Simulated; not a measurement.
# How bonds meet in amorphous HgS

Amorphous HgS at 7.35 g/cm³. The cell comes from a melt at 2500 K, run with the Stillinger–Weber potential of Zhou and co-workers (2013) and cooled to 300 K at 5 K/ps, and the energy was minimised. The density was set from the start.

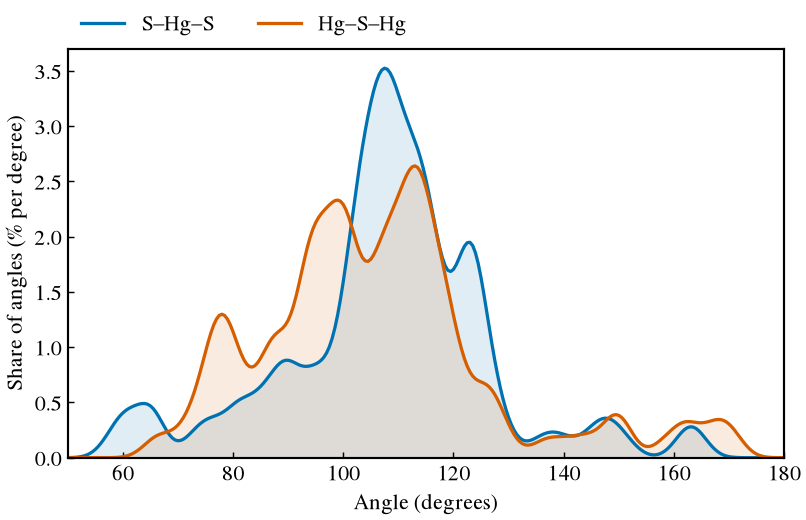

The S–Hg–S angles average 108.0° with a standard deviation of 19.1°; 19 of the 30 Hg atoms have four neighbours, 10 three and 1 six, counted to 3.4 Å. The Hg–S–Hg angles average 106.6° with a standard deviation of 21.4°. The curves are smoothed by 2.5°.

Unless a measurement is named, the values are calculated.

Run time: 18 s on 4 threads of Arm Neoverse V1, shared host (SCF, PBE, HgS, 60 atoms, k-mesh 1×1×1, cutoff 420 eV).
